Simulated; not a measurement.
# MgSnO₃: crystal structure

MgSnO₃ (space group I4/mcm, No. 140); a = 5.494 Å and c = 7.842 Å. The picture shows the structure after relaxing cell and atoms with PBEsol.

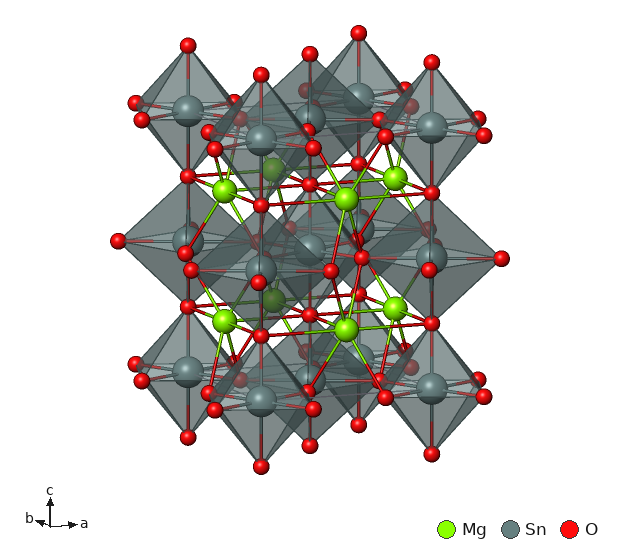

The Sn atoms sit inside the shaded polyhedra. Thin lines mark the conventional cell. Atoms beyond the cell are drawn where they complete the neighbours of those inside.

Each Mg has eight O neighbours, four at 2.32 Å and four at 2.75 Å. Each Sn has six O neighbours, 1.96–2.06 Å away, at the corners of an octahedron. The SnO₆ octahedra share corners with one another. The bonds link all atoms into one three-dimensional net.

With 4 formula units in a cell of 236.7 Å³ the density is 5.36 g/cm³. This arrangement was built for the calculation; it isn't taken from a measured crystal.

The run (cell relaxation, PBEsol, MgSnO3, 10 atoms, k-mesh 6×6×6, cutoff 420 eV) took 4.6 s on 8 threads of Arm Neoverse V2, shared host.
